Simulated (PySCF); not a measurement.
# C₄H₁₁NOSi: runs on many settings

Aim: see how C₄H₁₁NOSi (`C=N[SiH2]OC(C)C`) answers to the choice of functional, basis, grid and SCF options.

Programs: PySCF 2.14.0, with density-fitted response routines of our own. Each step states its level of theory. These are calculated values for one molecule in the gas phase, unless marked as measured. Atoms count from 0, in the outputs and in this text.

**1. The starting structure**

18 atoms, charge 0, multiplicity 1; geometry from: GFN2-xTB.

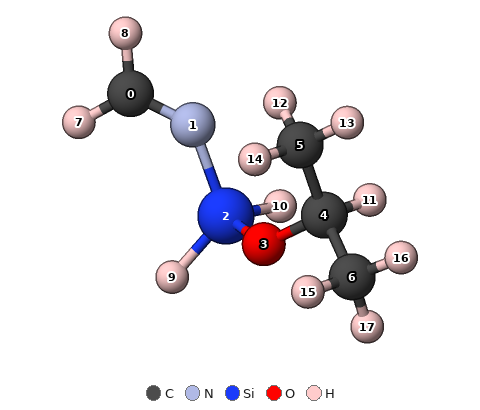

As it starts; carbon dark grey, nitrogen light blue, silicon blue, oxygen red, hydrogen pink, atoms numbered.

**2. NMR shieldings: KT2/pcSseg-1**

Job settings and geometry (Å):

```
{"job": {"kind": "nmr", "xc": "KT2", "basis": "pcSseg-1", "pop": false, "scf": {"conv": 1e-08}}, "charge": 0, "multiplicity": 1}
C      3.179289     0.982311     0.175593
N      2.214838     0.196025     0.221535
Si     1.365282    -0.765170    -0.942713
O     -0.205993    -0.401066    -0.926381
C     -1.155519    -0.467397     0.106442
C     -0.971667     0.694695     1.077554
C     -2.544160    -0.451229    -0.527801
H      3.730702     1.244789    -0.733309
H      3.527468     1.458156     1.091307
H      1.622983    -0.553031    -2.360796
H      1.657444    -2.113350    -0.450430
H     -1.018085    -1.413730     0.650413
H      0.029687     0.662977     1.497957
H     -1.703716     0.635208     1.878349
H     -1.096195     1.636752     0.548766
H     -2.695908     0.485886    -1.057559
H     -3.308432    -0.556570     0.237455
H     -2.636778    -1.268940    -1.237999
```

With the program's defaults for keys left out, this is: GIAO KT2/pcSseg-1 NMR shielding, non-relativistic, gas phase.

Run with:

```
$ OMP_NUM_THREADS=1 python probes_run.py task.json out
```

This one command runs all jobs of the session in turn.

Log:

```text
final grid: 138056 points
cycle   1  E = -585.5496960892  dE =  6.876e-01  |g| = 9.551e-01  |ddm| = 3.669e+00
cycle   2  E = -584.7253274194  dE =  8.244e-01  |g| = 2.121e+00  |ddm| = 3.386e+00
cycle   3  E = -585.7195316722  dE = -9.942e-01  |g| = 3.050e-01  |ddm| = 2.874e+00
cycle   4  E = -585.7401655894  dE = -2.063e-02  |g| = 1.053e-01  |ddm| = 3.653e-01
cycle   5  E = -585.7427719622  dE = -2.606e-03  |g| = 2.031e-02  |ddm| = 1.120e-01
cycle   6  E = -585.7428626816  dE = -9.072e-05  |g| = 9.417e-03  |ddm| = 3.184e-02
cycle   7  E = -585.7428784248  dE = -1.574e-05  |g| = 4.040e-03  |ddm| = 9.947e-03
cycle   8  E = -585.7428819355  dE = -3.511e-06  |g| = 1.465e-03  |ddm| = 4.101e-03
cycle   9  E = -585.7428824323  dE = -4.968e-07  |g| = 2.758e-04  |ddm| = 1.249e-03
cycle  10  E = -585.7428824513  dE = -1.901e-08  |g| = 5.323e-05  |ddm| = 3.534e-04
cycle  11  E = -585.7428824519  dE = -5.392e-10  |g| = 2.532e-05  |ddm| = 8.573e-05
converged SCF energy = -585.7428824519

GIAO shielding tensors (ppm)
atom      isotropic    diamagn.    paramagn.     s11        s22        s33       span
  0 C       29.295     251.346    -222.051    -47.754      9.134    126.506    174.259
  1 N     -132.081     334.203    -466.283   -478.843   -167.950    250.551    729.394
  2 Si     397.133     885.896    -488.762    369.040    380.069    442.291     73.251
  3 O      239.124     399.751    -160.626    205.950    222.107    289.317     83.367
  4 C      111.600     244.091    -132.492     82.330    100.107    152.362     70.032
  5 C      156.231     251.568     -95.337    137.158    147.170    184.365     47.207
  6 C      157.388     248.222     -90.834    138.985    147.524    185.655     46.670
  7 H       23.049      28.295      -5.246     21.339     21.821     25.987      4.648
  8 H       23.351      29.323      -5.972     21.651     23.517     24.884      3.234
  9 H       26.432      30.632      -4.200     22.593     24.704     31.999      9.407
 10 H       26.128      30.282      -4.155     23.470     24.015     30.899      7.428
 11 H       27.079      32.298      -5.219     24.665     26.498     30.074      5.409
 12 H       29.404      33.327      -3.924     24.327     28.893     34.991     10.664
 13 H       30.571      31.184      -0.613     26.452     28.519     36.743     10.292
 14 H       30.591      32.754      -2.163     28.282     29.153     34.337      6.055
 15 H       30.396      30.386       0.011     27.841     28.874     34.474      6.633
 16 H       30.587      28.956       1.631     26.731     28.440     36.590      9.858
 17 H       30.055      29.423       0.632     26.366     27.947     35.852      9.487
```

Wall time 30 s (1 thread of AMD EPYC 7B13, shared host); peak memory 0.71 GiB.

Shifts follow as δ = σ(reference) − σ, with reference shieldings (ppm) from runs at the same level and on the same kind of geometry: 1H TMS 31.62, 13C TMS 185.6, 29Si TMS 357.4, 15N NH3 266.5, 17O H2O 332.3. The references are single molecules in the gas phase, so shifts against H2O, NH3, PH3, H3PO4 or CFCl3 are not on the usual liquid scales and can be off by tens of ppm. Atoms listed in one row are averaged.

```csv
atoms,environment,σ (ppm),δ (ppm)
C0,C=N carbon,29.3,156.3
C4,sp3 CH bonded to O,111.6,74.0
"C5, C6",methyl carbon,156.8,28.8
H7,hydrogen on a C=N carbon,23.05,8.57
H8,hydrogen on a C=N carbon,23.35,8.27
"H9, H10","hydrogen on a silicon bonded to N, O",26.28,5.34
H11,hydrogen on an sp3 CH bonded to O,27.08,4.54
"H12, H13, H14, H15, H16, H17",hydrogen on a methyl carbon,30.27,1.36
N1,imine nitrogen,-132.1,398.6
Si2,"silicon bonded to N, O, 2 H",397.1,-39.7
O3,"oxygen bonded to C, Si",239.1,93.2
```

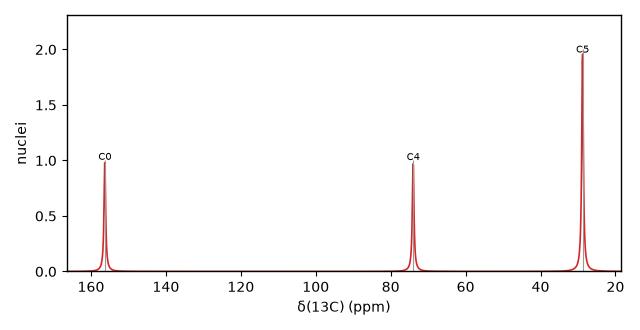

13C lines at the computed shifts, without couplings. Lines are broadened to a width of 0.51 ppm (Lorentzian).

**3. Ultraviolet spectrum: PBE0/def2-SVPD**

Same as in step 2 but for these lines:

```diff
@@ -1,2 +1,2 @@
-{"job": {"kind": "nmr", "xc": "KT2", "basis": "pcSseg-1", "pop": false, "scf": {"conv": 1e-08}}, "charge": 0, "multiplicity": 1}
+{"job": {"kind": "uv", "xc": "PBE0", "basis": "def2-SVPD", "nstates": 3, "ntriplets": 5, "tda": true}, "charge": 0, "multiplicity": 1}
 C      3.179289     0.982311     0.175593
```

With the program's defaults for keys left out, this is: TDA PBE0/def2-SVPD, vertical, gas phase, core orbitals frozen in the response.

Log:

```text
coarse grid: 14936 points
cycle   1  E = -577.5927073457  dE =  6.828e-01  |g| = 7.361e-01  |ddm| = 6.017e+00
cycle   2  E = -577.4023369029  dE =  1.904e-01  |g| = 1.211e+00  |ddm| = 2.500e+00
cycle   3  E = -577.7041056109  dE = -3.018e-01  |g| = 1.271e-01  |ddm| = 1.587e+00
cycle   4  E = -577.7074530552  dE = -3.347e-03  |g| = 4.423e-02  |ddm| = 2.129e-01
cycle   5  E = -577.7078510048  dE = -3.979e-04  |g| = 1.849e-02  |ddm| = 7.674e-02
cycle   6  E = -577.7079212602  dE = -7.026e-05  |g| = 4.418e-03  |ddm| = 2.601e-02
cycle   7  E = -577.7079253956  dE = -4.135e-06  |g| = 4.756e-04  |ddm| = 6.799e-03
final grid: 138056 points
cycle   8  E = -577.7880866506  dE = -3.708e-05  |g| = 1.072e-02  |ddm| = 1.247e-01
cycle   9  E = -577.7880628567  dE =  2.379e-05  |g| = 1.541e-02  |ddm| = 3.013e-02
cycle  10  E = -577.7881114040  dE = -4.855e-05  |g| = 1.867e-03  |ddm| = 1.739e-02
cycle  11  E = -577.7881121700  dE = -7.660e-07  |g| = 3.086e-04  |ddm| = 2.387e-03
cycle  12  E = -577.7881121861  dE = -1.607e-08  |g| = 1.742e-04  |ddm| = 6.948e-04
cycle  13  E = -577.7881121925  dE = -6.358e-09  |g| = 4.278e-05  |ddm| = 2.668e-04
cycle  14  E = -577.7881121929  dE = -4.061e-10  |g| = 7.805e-06  |ddm| = 7.773e-05
converged SCF energy = -577.7881121929

Static polarisability (au): isotropic 86.651, principal 71.673 83.423 104.858

Singlet excitations
state   eV       nm        f      main configurations
  1   4.0063    309.5   0.00071   H->L 0.99
  2   6.0763    204.0   0.00239   H-1->L 0.99
  3   6.4334    192.7   0.00531   H->L+1 0.91

Triplet excitations (Tamm-Dancoff, eV): 3.3478 5.0533 5.9411 6.1242 6.5271
```

Run time: 27 s. Hardware: 1 thread of AMD EPYC 7B13, shared host; peak memory 0.98 GiB.

Frontier orbitals and where they lie:

```
orbital     eV                        atoms
 HOMO−3  -9.35  Si2 19 %, H10 14 %, N1 11 %
 HOMO−2  -8.45    O3 39 %, C4 13 %, C6 12 %
 HOMO−1  -8.14    O3 46 %, C4 13 %, C5 10 %
   HOMO  -7.02    N1 55 %, C0 16 %, Si2 9 %
   LUMO  -0.97     C0 41 %, N1 33 %, H8 6 %
 LUMO+1   0.71   C0 26 %, Si2 23 %, H7 12 %
 LUMO+2   0.87   Si2 19 %, C6 12 %, C5 10 %
```

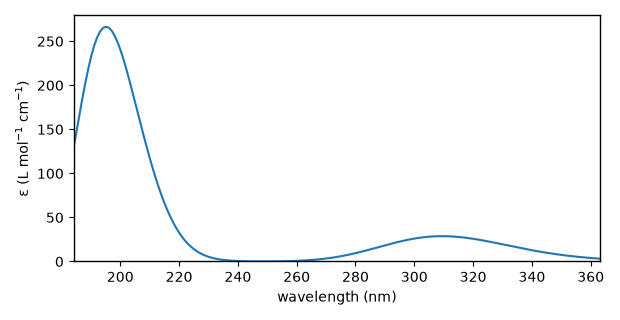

Absorption spectrum: each of the 3 states is a Gaussian band of 0.4 eV half-width at 1/e. Beyond the last state computed it falls off for lack of states.

Ground-state properties from the same run:

```
           property  computed
  dipole moment (D)      1.08
polarisability (Å³)     12.84
 HOMO–LUMO gap (eV)      6.06
      −ε(HOMO) (eV)      7.02
```

**4. TDDFT and polarisability: KT2/ANO-RCC-VDZP**

Same as in step 3 but for these lines:

```diff
@@ -1,2 +1,2 @@
-{"job": {"kind": "uv", "xc": "PBE0", "basis": "def2-SVPD", "nstates": 3, "ntriplets": 5, "tda": true}, "charge": 0, "multiplicity": 1}
+{"job": {"kind": "uv", "xc": "KT2", "basis": "ANO-RCC-VDZP", "nstates": 25, "ntriplets": 5, "tda": true, "scf": {"conv": 1e-11}}, "charge": 0, "multiplicity": 1}
 C      3.179289     0.982311     0.175593
```

Level: TDA KT2/ANO-RCC-VDZP, vertical, gas phase, core orbitals frozen in the response.

Log:

```text
final grid: 138056 points
cycle   1  E = -585.5887704739  dE =  7.067e-01  |g| = 9.516e-01  |ddm| = 5.696e+00
cycle   2  E = -584.6532629156  dE =  9.355e-01  |g| = 2.221e+00  |ddm| = 3.574e+00
cycle   3  E = -585.7664168725  dE = -1.113e+00  |g| = 3.125e-01  |ddm| = 2.943e+00
cycle   4  E = -585.7890249363  dE = -2.261e-02  |g| = 1.060e-01  |ddm| = 4.444e-01
cycle   5  E = -585.7915596257  dE = -2.535e-03  |g| = 3.174e-02  |ddm| = 1.409e-01
cycle   6  E = -585.7917301575  dE = -1.705e-04  |g| = 1.944e-02  |ddm| = 5.112e-02
cycle   7  E = -585.7918115904  dE = -8.143e-05  |g| = 4.007e-03  |ddm| = 2.174e-02
cycle   8  E = -585.7918159001  dE = -4.310e-06  |g| = 1.056e-03  |ddm| = 5.109e-03
cycle   9  E = -585.7918161642  dE = -2.641e-07  |g| = 2.597e-04  |ddm| = 1.279e-03
cycle  10  E = -585.7918161817  dE = -1.750e-08  |g| = 5.264e-05  |ddm| = 3.929e-04
cycle  11  E = -585.7918161823  dE = -6.042e-10  |g| = 2.186e-05  |ddm| = 8.394e-05
cycle  12  E = -585.7918161824  dE = -1.280e-10  |g| = 4.160e-06  |ddm| = 2.899e-05
cycle  13  E = -585.7918161824  dE = -3.411e-12  |g| = 1.879e-06  |ddm| = 6.857e-06
converged SCF energy = -585.7918161824

Static polarisability (au): isotropic 83.753, principal 66.189 80.265 104.805

Singlet excitations
state   eV       nm        f      main configurations
  1   4.0126    309.0   0.00064   H->L 1.00
  2   4.9089    252.6   0.00225   H-1->L 0.99
  3   5.3467    231.9   0.04268   H-2->L 0.94
  4   5.6972    217.6   0.00738   H->L+1 0.61, H->L+2 0.39
  5   5.7890    214.2   0.04159   H->L+2 0.60, H->L+1 0.36
  6   6.3572    195.0   0.01560   H-3->L 0.77, H-5->L 0.14
  7   6.5141    190.3   0.03186   H->L+3 0.87
  8   6.7273    184.3   0.00152   H-4->L 0.72, H-5->L 0.12, H-1->L+1 0.10
  9   6.7624    183.3   0.05805   H->L+4 0.50, H-1->L+1 0.26, H->L+5 0.16
 10   6.7627    183.3   0.00249   H-1->L+1 0.56, H->L+4 0.24, H-4->L 0.12
 11   6.7777    182.9   0.00174   H-1->L+2 0.85
 12   6.8632    180.7   0.02666   H->L+5 0.49, H->L+6 0.38, H->L+4 0.09
 13   6.9254    179.0   0.08729   H->L+6 0.57, H->L+5 0.26
 14   7.0125    176.8   0.00193   H-2->L+1 0.96
 15   7.0964    174.7   0.03075   H-2->L+2 0.96
 16   7.2427    171.2   0.01623   H-6->L 0.97
 17   7.3089    169.6   0.04069   H->L+7 0.92
 18   7.4566    166.3   0.01593   H-1->L+3 0.97
 19   7.5119    165.1   0.00016   H-7->L 1.00
 20   7.6654    161.7   0.09068   H-8->L 0.64, H-5->L 0.20
 21   7.7190    160.6   0.04322   H->L+8 0.94
 22   7.7613    159.7   0.01820   H-2->L+3 0.92
 23   7.8101    158.7   0.02806   H-1->L+4 0.72, H-1->L+5 0.19
 24   7.9488    156.0   0.03955   H-1->L+5 0.62, H-1->L+4 0.14, H-2->L+4 0.13
 25   7.9575    155.8   0.06125   H-1->L+6 0.91

Triplet excitations (Tamm-Dancoff, eV): 3.4391 4.7998 4.8613 5.4429 5.5148
```

It took 91 s on 1 thread of AMD EPYC 7B13, shared host; peak memory 0.6 GiB.

This run: HOMO -5.68 eV, LUMO -1.84 eV; lowest singlet 4.01 eV.

**5. NMR shieldings: KT3/pcSseg-1**

Same as in step 4 but for these lines:

```diff
@@ -1,2 +1,2 @@
-{"job": {"kind": "uv", "xc": "KT2", "basis": "ANO-RCC-VDZP", "nstates": 25, "ntriplets": 5, "tda": true, "scf": {"conv": 1e-11}}, "charge": 0, "multiplicity": 1}
+{"job": {"kind": "nmr", "xc": "KT3", "basis": "pcSseg-1", "pop": true, "scf": {"guess": "huckel"}}, "charge": 0, "multiplicity": 1}
 C      3.179289     0.982311     0.175593
```

Level: GIAO KT3/pcSseg-1 NMR shielding, non-relativistic, gas phase.

Log:

```text
final grid: 138056 points
cycle   1  E = -577.0396720456  dE =  4.869e+00  |g| = 6.210e+00  |ddm| = 7.183e+00
cycle   2  E = -538.6211864825  dE =  3.842e+01  |g| = 9.419e+00  |ddm| = 2.882e+01
cycle   3  E = -550.9376489226  dE = -1.232e+01  |g| = 5.941e+00  |ddm| = 5.073e+01
cycle   4  E = -549.7437152248  dE =  1.194e+00  |g| = 8.469e+00  |ddm| = 4.672e+01
cycle   5  E = -584.6459644376  dE = -3.490e+01  |g| = 1.397e+00  |ddm| = 1.642e+01
cycle   6  E = -583.7213983288  dE =  9.246e-01  |g| = 2.269e+00  |ddm| = 4.630e+00
cycle   7  E = -585.1270815490  dE = -1.406e+00  |g| = 3.380e-01  |ddm| = 3.668e+00
cycle   8  E = -585.1475151862  dE = -2.043e-02  |g| = 2.454e-01  |ddm| = 4.759e-01
cycle   9  E = -585.1568968372  dE = -9.382e-03  |g| = 1.403e-01  |ddm| = 2.957e-01
cycle  10  E = -585.1608808907  dE = -3.984e-03  |g| = 5.536e-02  |ddm| = 1.412e-01
cycle  11  E = -585.1616776167  dE = -7.967e-04  |g| = 1.996e-02  |ddm| = 6.523e-02
cycle  12  E = -585.1617733763  dE = -9.576e-05  |g| = 2.450e-03  |ddm| = 1.862e-02
cycle  13  E = -585.1617746640  dE = -1.288e-06  |g| = 7.762e-04  |ddm| = 3.178e-03
cycle  14  E = -585.1617747891  dE = -1.250e-07  |g| = 2.866e-04  |ddm| = 9.754e-04
cycle  15  E = -585.1617748068  dE = -1.772e-08  |g| = 9.537e-05  |ddm| = 2.625e-04
cycle  16  E = -585.1617748089  dE = -2.138e-09  |g| = 8.861e-06  |ddm| = 8.354e-05
cycle  17  E = -585.1617748089  dE = -1.421e-11  |g| = 5.526e-06  |ddm| = 1.464e-05
converged SCF energy = -585.1617748089

GIAO shielding tensors (ppm)
atom      isotropic    diamagn.    paramagn.     s11        s22        s33       span
  0 C       31.427     250.875    -219.448    -48.219     16.062    126.439    174.659
  1 N     -127.083     334.760    -461.843   -469.294   -163.244    251.289    720.583
  2 Si     405.770     885.285    -479.515    378.315    389.050    449.944     71.629
  3 O      244.543     399.755    -155.212    213.644    231.528    288.458     74.814
  4 C      111.868     243.373    -131.505     83.488    101.180    150.936     67.448
  5 C      156.514     250.821     -94.307    139.143    147.277    183.122     43.979
  6 C      156.982     247.296     -90.314    139.512    147.265    184.170     44.657
  7 H       23.192      28.393      -5.201     21.341     22.042     26.194      4.853
  8 H       23.464      29.522      -6.058     21.846     23.569     24.976      3.130
  9 H       26.770      30.889      -4.118     22.960     25.045     32.306      9.345
 10 H       26.495      30.564      -4.069     23.877     24.365     31.243      7.366
 11 H       27.294      32.410      -5.117     24.806     26.716     30.360      5.554
 12 H       29.567      33.531      -3.964     24.531     29.129     35.041     10.511
 13 H       30.730      31.242      -0.512     26.675     28.723     36.792     10.118
 14 H       30.764      32.926      -2.162     28.468     29.293     34.530      6.062
 15 H       30.535      30.463       0.072     27.994     29.039     34.573      6.579
 16 H       30.716      28.962       1.754     26.914     28.626     36.608      9.693
 17 H       30.215      29.503       0.711     26.598     28.186     35.860      9.262
```

Wall time 46 s (1 thread of AMD EPYC 7B13, shared host); peak memory 0.75 GiB.

In short: δ C0 153.3, C4 72.9, C5 28.0, N1 391.5, H7 8.57, H8 8.30 ppm (means over like atoms).

[end of part 1 of 2]
